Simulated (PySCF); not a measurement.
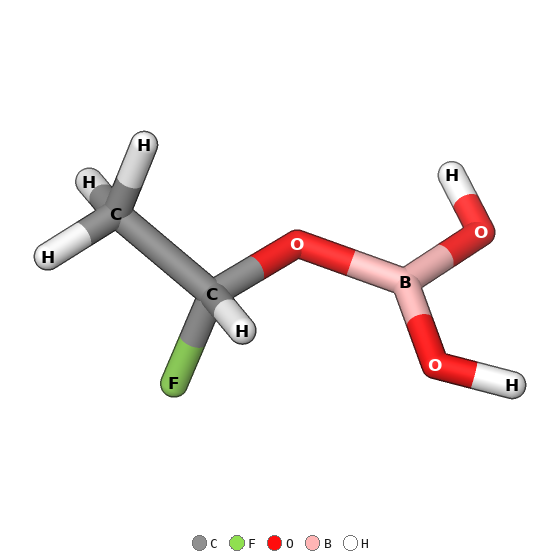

Computed geometry: GFN2-xTB optimisation. No frequency run is at hand to confirm it as a minimum. Method: PBE0/pcSseg-1, gas phase (PySCF 2.14.0).

Give the LUMO energy (Kohn–Sham orbital) at this level.

Answer. 1.25 eV.

Estimate the HOMO energy (Kohn–Sham orbital).

Answer. −9.03 eV.

Estimate the dipole moment.

Answer. 1.77 D.

The geometry is semi-empirical. Around B such bond lengths and angles can be off by a tenth of an ångström or more and by several degrees, and values that hang on the shape move with them.

The PBE0/pcSseg-1 NMR shielding run behind this (13 atoms in its input) took 16 s on one thread (processor not recorded).
